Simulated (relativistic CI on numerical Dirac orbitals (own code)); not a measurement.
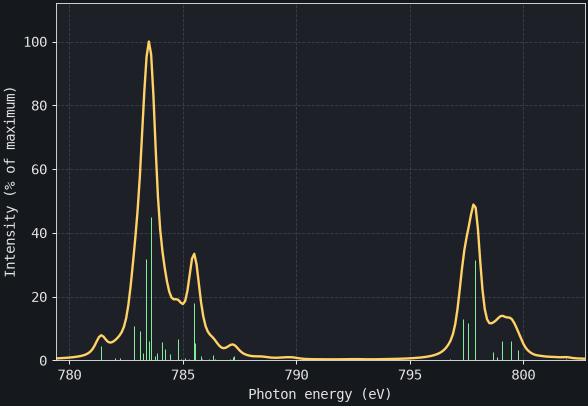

Computed core-level spectrum (absorption) of an ion of charge +3 in a field of Oh symmetry with 10Dq = 17,200 cm⁻¹. Sticks are the strongest transitions, on a scale of their own. Multiplet model: relativistic Dirac–Coulomb–Breit theory, one configuration a step, Slater integrals scaled by 0.7, 300 K, Voigt broadening (Lorentzian 0.4 eV, Gaussian 0.3 eV full widths), computed with a radial Dirac CI code.

**Identify the element and the shell or line.**

L₂,₃ X-ray absorption of Co IV (Co³⁺), initial configuration [Ar] 3d⁶. The main maxima lie at 781.4 eV (8), 783.5 eV (100), 785.5 eV (33), 797.8 eV (49) and 799.1 eV (14), heights in % of the largest; the centroid is at 788.5 eV. The lower edge holds 0.68 of the intensity (branching ratio, edges parted at 792 eV, split at the minimum of the curve and uncertain by about 0.02), and the core spin-orbit splitting of the orbitals is 15.4 eV. The ground state has S = 0.06.

Limits of the model: free-ion energies, so absolute edge positions are off by a few eV from solids.
